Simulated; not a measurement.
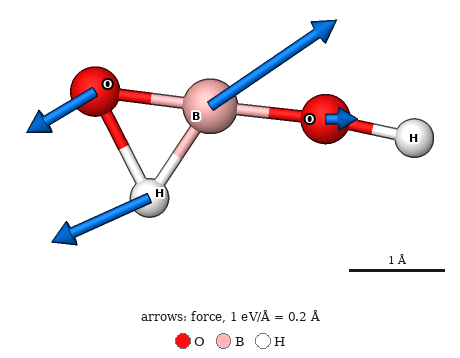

Starting geometry of BH2O2 (charge +1) with the computed forces as blue arrows. The picture is a ball-and-stick view, seen at a tilt.

The run was meant to prepare an end point of a later path (hydrogen shift) calculation, from a guessed geometry; whether the relaxed structure still is that end point isn't judged here.

Computed with UKS PBE0/6-31G. (collinear spin; force threshold 0.02 eV/Å; at most 50 steps)

What follows when this structure is relaxed?

It isn't relaxed: the largest force vector, on the B atom, is 8.17 eV/Å. The final displacements follow the starting forces only in part (cosine between the two patterns 0.40). An H atom moves most after the best rigid fit: 1.32 Å. By element the largest moves are H 1.32 Å, O 0.61 Å, B 0.39 Å. Near-neighbour distances that change, for instance: B–H 1.170 → 2.203 Å, H–O 1.260 → 0.961 Å, B–O 1.224 → 1.243 Å, H–O 0.956 → 0.961 Å. Bonds break: B–H (1.17 → 2.20 Å). Among the angles between lasting bonds that change: B–O–H 56.2° → 178.0°, B–O–H 173.5° → 179.4°. After 8 geometry steps the energy has fallen by 401.2 kJ/mol. The largest force component goes from 8.2 to 0.0059 eV/Å. The run took 16 s on 1 thread of Intel(R) Xeon(R) Processor @ 2.70GHz, on a shared host, peak memory 0.12 GiB.
